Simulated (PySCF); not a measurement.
Input

```
{"job": {"kind": "uv", "xc": "B3LYP", "basis": "def2-SVPD", "nstates": 8, "ntriplets": 3}, "charge": 0, "multiplicity": 1}
N     -2.959329     0.094156     0.290245
Si    -1.737773    -1.103678     0.204257
N     -0.247824    -0.166515     0.285957
C     -0.052285     1.054369     0.872115
N      1.173981     1.456086     0.821900
C      1.862843     0.457427     0.174077
C      3.285996     0.541058    -0.073656
O      3.949681    -0.300075    -0.632999
C      0.978208    -0.546742    -0.153578
H     -3.917934    -0.189921     0.402117
H     -2.905197     0.920002    -0.285582
H     -1.606731    -1.887913    -1.025975
H     -1.851126    -1.920563     1.407496
H     -0.857963     1.598803     1.320802
H      3.733884     1.477038     0.308793
H      1.143970    -1.474588    -0.659893
```

Launched as:

```sh
OMP_NUM_THREADS=1 python probes_run.py task.json out
```

Geometry: GFN2-xTB.

All numbers below come from B3LYP/def2-SVPD, SCF density, gas phase (PySCF).

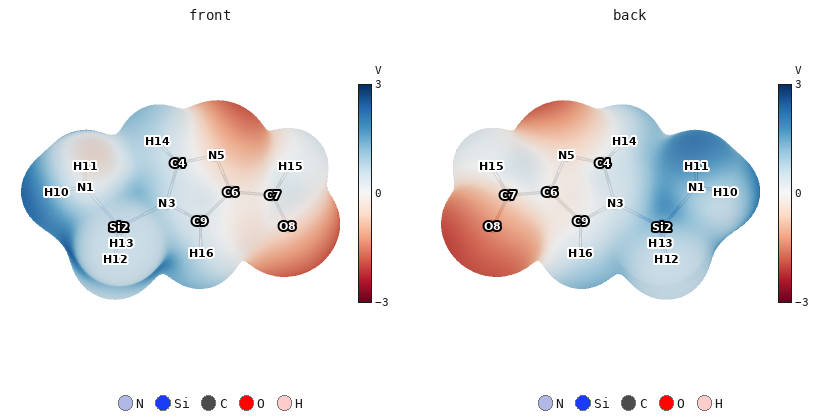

C₄H₇N₃OSi (SMILES N[SiH2]n1cnc(C=O)c1). The electrostatic potential painted on the density surface at 0.002 e/bohr³, seen from the front and from behind; the colour scale runs from red (negative) to blue (positive).

Question: Describe the electrostatic potential map.

Answer: The most negative region (about −2.0 V) lies over O8, the most positive (about +2.4 V) over Si2 and H10. O8 is a likely acceptor of a hydrogen bond.

The TDDFT B3LYP/def2-SVPD run behind this (16 atoms in its input) needed 1.9 min (wall time) on one thread of Arm Neoverse N1, with a peak memory of 0.98 GiB. The host was shared with other jobs.
